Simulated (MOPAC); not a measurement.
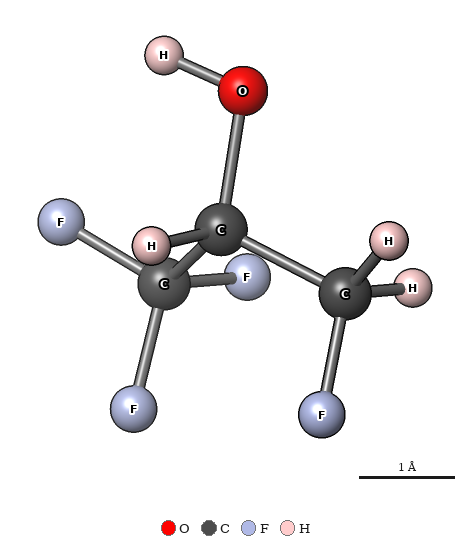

Fig. 1: The structure (ball-and-stick view, seen at a tilt).

# C$_{3}$H$_{4}$F$_{4}$O: single-point calculation

C$_{3}$H$_{4}$F$_{4}$O, SMILES OC(CF)C(F)(F)F, computed with PM7-HH, closed shell, dispersion built in, COSMO solvent (MOPAC 23.2.5).

The geometry: force field.

## Log
```
MOPAC v23.2.5
PM7-HH CALCULATION RESULTS

 *  PM7        - The PM7 Hamiltonian to be used
 *  SYMMETRY   - SYMMETRY CONDITIONS TO BE IMPOSED
 *  EPS=10     - USE COSMO IMPLICIT SOLVATION MODEL
 *  NSPA=   12
 *  1SCF       - DO 1 SCF AND THEN STOP
 *  THREADS=1  - MULTI-THREADING NOT USED
 *  AUX        - OUTPUT AUXILIARY INFORMATION
 *  PL         - MONITOR CONVERGENCE IN DENSITY MATRIX

                    PARAMETER DEPENDENCE DATA

        REFERENCE ATOM      FUNCTION NO.    DEPENDENT ATOM(S)

             DESCRIPTIONS OF THE FUNCTIONS USED

PM7-HH NSPA=12 EPS=10 SYMMETRY PL 1SCF THREADS=1 AUX(PRECISION=6)
 PM7-HH energy

   ATOM   CHEMICAL          X               Y               Z
  NUMBER   SYMBOL      (ANGSTROMS)     (ANGSTROMS)     (ANGSTROMS)

     1       O          0.27700000  *   0.98780000  *  -1.40850000  *
     2       C          0.33540000  *  -0.00390000  *  -0.31320000  *
     3       C         -0.70640000  *  -1.08030000  *  -0.57560000  *
     4       F         -0.51240000  *  -2.08160000  *   0.27800000  *
     5       C          0.18400000  *   0.63020000  *   1.05280000  *
     6       F          0.35780000  *  -0.26840000  *   2.06300000  *
     7       F         -1.05270000  *   1.13230000  *   1.21280000  *
     8       F          1.03130000  *   1.62340000  *   1.23770000  *
     9       H          0.87920000  *   1.70850000  *  -1.14000000  *
    10       H          1.37100000  *  -0.52380000  *  -0.38230000  *
    11       H         -0.62860000  *  -1.41110000  *  -1.64620000  *
    12       H         -1.71780000  *  -0.65810000  *  -0.43920000  *

          CARTESIAN COORDINATES

    NO.       ATOM           X           Y           Z

     1         O          0.2770      0.9878     -1.4085
     2         C          0.3354     -0.0039     -0.3132
     3         C         -0.7064     -1.0803     -0.5756
     4         F         -0.5124     -2.0816      0.2780
     5         C          0.1840      0.6302      1.0528
     6         F          0.3578     -0.2684      2.0630
     7         F         -1.0527      1.1323      1.2128
     8         F          1.0313      1.6234      1.2377
     9         H          0.8792      1.7085     -1.1400
    10         H          1.3710     -0.5238     -0.3823
    11         H         -0.6286     -1.4111     -1.6462
    12         H         -1.7178     -0.6581     -0.4392

           Empirical Formula: C3 H4 O F4  =    12 atoms

      MOLECULAR POINT GROUP   :   C1

      RHF CALCULATION, NO. OF DOUBLY OCCUPIED LEVELS = 25

 ITERATION   1 PLS= 0.100E+01 0.000E+00 ENERGY     5024.097277 DELTAE 4924.0972769
 ITERATION   2 PLS= 0.112E+01 0.000E+00 ENERGY      -96.021701 DELTAE-5120.1189776
 ITERATION   3 PLS= 0.886E-01 0.000E+00 ENERGY     -170.198496 DELTAE  -74.1767956
 ITERATION   4 PLS= 0.645E-01 0.000E+00 ENERGY     -385.578059 DELTAE -215.3795628
 ITERATION   5 PLS= 0.307E-01 0.000E+00 ENERGY     -239.182141 DELTAE  146.3959185
 ITERATION   6 PLS= 0.418E-01 0.000E+00 ENERGY     -242.948798 DELTAE   -3.7666570
 ITERATION   7 PLS= 0.149E-01 0.000E+00 ENERGY     -246.310876 DELTAE   -3.3620786
 ITERATION   8 PLS= 0.496E-02 0.000E+00 ENERGY     -244.551020 DELTAE    1.7598564
 ITERATION   9 PLS= 0.173E-02 0.000E+00 ENERGY     -244.558745 DELTAE   -0.0077249
 ITERATION  10 PLS= 0.103E-02 0.000E+00 ENERGY     -244.567316 DELTAE   -0.0085715
 ITERATION  11 PLS= 0.230E-03 0.000E+00 ENERGY     -244.563337 DELTAE    0.0039788
 ITERATION  12 PLS= 0.166E-03 0.000E+00 ENERGY     -244.563408 DELTAE   -0.0000709
 ITERATION  13 PLS= 0.113E-03 0.000E+00 ENERGY     -244.563568 DELTAE   -0.0001593
 ITERATION  14 PLS= 0.510E-05 0.000E+00 ENERGY     -244.563460 DELTAE    0.0001073
 ITERATION   1 PLS= 0.204E-05 0.000E+00 ENERGY     -249.902788 DELTAE -349.9027884
 ITERATION   2 PLS= 0.173E-01 0.000E+00 ENERGY     -250.329674 DELTAE   -0.4268853
 ITERATION   3 PLS= 0.809E-02 0.000E+00 ENERGY     -250.441815 DELTAE   -0.1121417
 ITERATION   4 PLS= 0.418E-02 0.000E+00 ENERGY     -250.547060 DELTAE   -0.1052446
 ITERATION   5 PLS= 0.779E-03 0.000E+00 ENERGY     -250.493195 DELTAE    0.0538651
 ITERATION   6 PLS= 0.474E-03 0.000E+00 ENERGY     -250.493505 DELTAE   -0.0003104
 ITERATION   7 PLS= 0.286E-03 0.000E+00 ENERGY     -250.494025 DELTAE   -0.0005195
 ITERATION   8 PLS= 0.293E-04 0.000E+00 ENERGY     -250.493696 DELTAE    0.0003292

 -------------------------------------------------------------------------------
 PM7-HH NSPA=12 EPS=10 SYMMETRY PL 1SCF THREADS=1 AUX(PRECISION=6)
 PM7-HH energy

     1SCF WAS SPECIFIED, SO BFGS WAS NOT USED
     SCF FIELD WAS ACHIEVED

                              PM7-HH CALCULATION

          FINAL HEAT OF FORMATION =       -250.49370 KCAL/MOL =   -1048.06562 KJ/MOL
          VAN DER WAALS AREA      =        130.93 SQUARE ANGSTROMS

          DIELECTRIC ENERGY       =         -0.28575 EV
          COSMO AREA              =        130.93 SQUARE ANGSTROMS
          COSMO VOLUME            =        123.54 CUBIC ANGSTROMS

          IONIZATION POTENTIAL    =         11.726598 EV
          HOMO LUMO ENERGIES (EV) =        -11.727  0.820
          NO. OF FILLED LEVELS    =         25
          MOLECULAR WEIGHT        =        132.0576         POINT GROUP:  C1

          MOLECULAR DIMENSIONS (Angstroms)

            Atom       Atom       Distance
            H    11    F     8     4.50337
            H     9    F     6     3.76319
            F     7    H    10     3.03184

          SCF CALCULATIONS        =          2

          WALL-CLOCK TIME         =      0.027 SECONDS
          COMPUTATION TIME        =      0.025 SECONDS

   ATOM   CHEMICAL          X               Y               Z
  NUMBER   SYMBOL      (ANGSTROMS)     (ANGSTROMS)     (ANGSTROMS)

     1       O          0.27700000  *   0.98780000  *  -1.40850000  *
     2       C          0.33540000  *  -0.00390000  *  -0.31320000  *
     3       C         -0.70640000  *  -1.08030000  *  -0.57560000  *
     4       F         -0.51240000  *  -2.08160000  *   0.27800000  *
     5       C          0.18400000  *   0.63020000  *   1.05280000  *
     6       F          0.35780000  *  -0.26840000  *   2.06300000  *
     7       F         -1.05270000  *   1.13230000  *   1.21280000  *
     8       F          1.03130000  *   1.62340000  *   1.23770000  *
     9       H          0.87920000  *   1.70850000  *  -1.14000000  *
    10       H          1.37100000  *  -0.52380000  *  -0.38230000  *
    11       H         -0.62860000  *  -1.41110000  *  -1.64620000  *
    12       H         -1.71780000  *  -0.65810000  *  -0.43920000  *

                             CARTESIAN COORDINATES

   1    O        0.277000000     0.987800000    -1.408500000
   2    C        0.335400000    -0.003900000    -0.313200000
   3    C       -0.706400000    -1.080300000    -0.575600000
   4    F       -0.512400000    -2.081600000     0.278000000
   5    C        0.184000000     0.630200000     1.052800000
   6    F        0.357800000    -0.268400000     2.063000000
   7    F       -1.052700000     1.132300000     1.212800000
   8    F        1.031300000     1.623400000     1.237700000
   9    H        0.879200000     1.708500000    -1.140000000
  10    H        1.371000000    -0.523800000    -0.382300000
  11    H       -0.628600000    -1.411100000    -1.646200000
  12    H       -1.717800000    -0.658100000    -0.439200000

           Empirical Formula: C3 H4 O F4  =    12 atoms

      MOLECULAR POINT GROUP   :   C1

                  EIGENVALUES
 -42.43677 -41.98097 -41.79331 -41.39247 -30.27404 -27.75859 -24.82605 -21.50652
 -19.68311 -19.56268 -19.21030 -18.03524 -17.58190 -17.11037 -17.00547 -16.82765
 -16.79888 -16.12918 -15.97426 -15.85588 -15.15033 -14.60674 -13.12920 -13.02634
 -11.72660   0.82021   1.07689   1.80564   2.16048   2.28629   2.88605   3.06333
   4.32041   4.82805   5.10537   5.31451

              NET ATOMIC CHARGES AND DIPOLE CONTRIBUTIONS

  ATOM NO.   TYPE          CHARGE      No. of ELECS.   s-Pop       p-Pop
    1          O          -0.526095        6.5261     1.87248     4.65361
    2          C          -0.004349        4.0043     1.10592     2.89843
    3          C          -0.087564        4.0876     1.09979     2.98777
    4          F          -0.197581        7.1976     1.96590     5.23168
    5          C           0.497635        3.5024     1.17068     2.33168
    6          F          -0.196714        7.1967     1.97211     5.22461
    7          F          -0.205251        7.2053     1.96955     5.23570
    8          F          -0.191667        7.1917     1.96629     5.22538
    9          H           0.348865        0.6511     0.65113
   10          H           0.208892        0.7911     0.79111
   11          H           0.183860        0.8161     0.81614
   12          H           0.169968        0.8300     0.83003
 DIPOLE           X         Y         Z       TOTAL
 POINT-CHG.     1.158    -0.363    -2.330     2.627
 HYBRID         0.150     0.526     0.557     0.780
 SUM            1.308     0.163    -1.773     2.209

          ATOMIC ORBITAL ELECTRON POPULATIONS

     Atom    s        px        py        pz
    1  O   1.87248   1.75688   1.45494   1.44179
    2  C   1.10592   1.14102   0.92086   0.83655
    3  C   1.09979   1.07665   0.88101   1.03011
    4  F   1.96590   1.97399   1.57284   1.68485
    5  C   1.17068   0.72228   0.75185   0.85755
    6  F   1.97211   1.96284   1.66193   1.59984
    7  F   1.96955   1.38428   1.87997   1.97145
    8  F   1.96629   1.68040   1.58002   1.96495
    9  H   0.65113
   10  H   0.79111
   11  H   0.81614
   12  H   0.83003

 *                    *
 * JOB ENDED NORMALLY *
 *                    *

 TOTAL JOB TIME:             0.04 SECONDS

 == MOPAC DONE ==
```

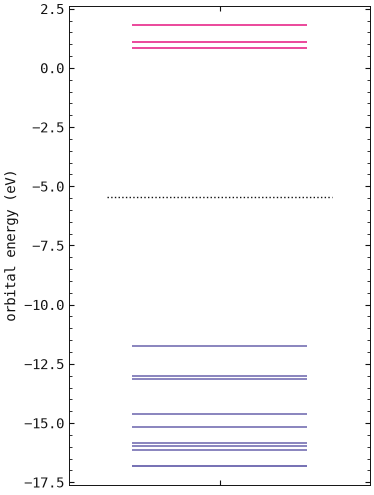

Fig. 2: Orbital energies near the frontier; the dotted line parts filled from empty levels, and levels within 0.02 eV of each other stand side by side. Highest filled −11.73 eV, lowest empty 0.82 eV, 12.55 eV apart.

This output came from the following input.

## The input (calc.mop)
```
PM7-HH NSPA=12 EPS=10 SYMMETRY PL 1SCF THREADS=1 AUX(PRECISION=6)
PM7-HH energy

O      0.277000     0.987800    -1.408500
C      0.335400    -0.003900    -0.313200
C     -0.706400    -1.080300    -0.575600
F     -0.512400    -2.081600     0.278000
C      0.184000     0.630200     1.052800
F      0.357800    -0.268400     2.063000
F     -1.052700     1.132300     1.212800
F      1.031300     1.623400     1.237700
H      0.879200     1.708500    -1.140000
H      1.371000    -0.523800    -0.382300
H     -0.628600    -1.411100    -1.646200
H     -1.717800    -0.658100    -0.439200
```

Launched with:
```bash
mopac calc.mop
```

## Key numbers

- outcome: converged
- heat of formation: −250.49 kcal/mol
- basis functions: 36
- HOMO: −11.73 eV
- LUMO: 0.82 eV
- dipole moment: 2.21 D
- hardware: 1 thread of Arm Neoverse N1, 98 GiB of memory available, shared host
- peak memory: 0.075 GiB

## Remarks

Settings noted for this run: eps; keyword; nspa. MOPAC's energies along a path are heats of formation.
